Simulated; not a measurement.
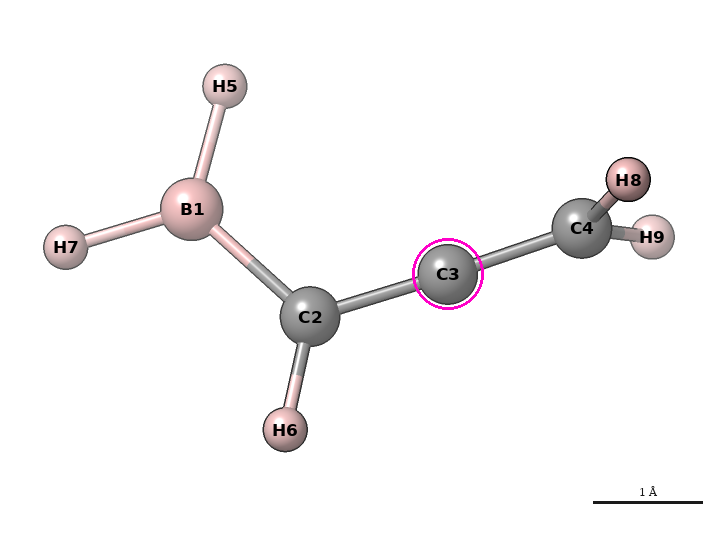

Orthographic view. Atoms fade into the background with distance from the viewer. The computed structure is the end point of a PBE-D4/def2-SVP optimisation. No frequency run is at hand to confirm it as a minimum.

### Name the neighbours of the circled atom.

The circled atom is C3; it is bonded to C2, C4.

### Which atom is nearest the viewer?

H8, 1.1 Å in front of the mean position.

### What is the shortest path along bonds from the circled atom to H7?

C3–C2–B1–H7, 3 bonds; through space the two are 3.58 Å apart.

Run time: the calculation behind this (9 atoms in its input) took 19 s on 2 threads of Intel Xeon Platinum 8259CL. The host was shared, so the time is rough. The program was a development build.
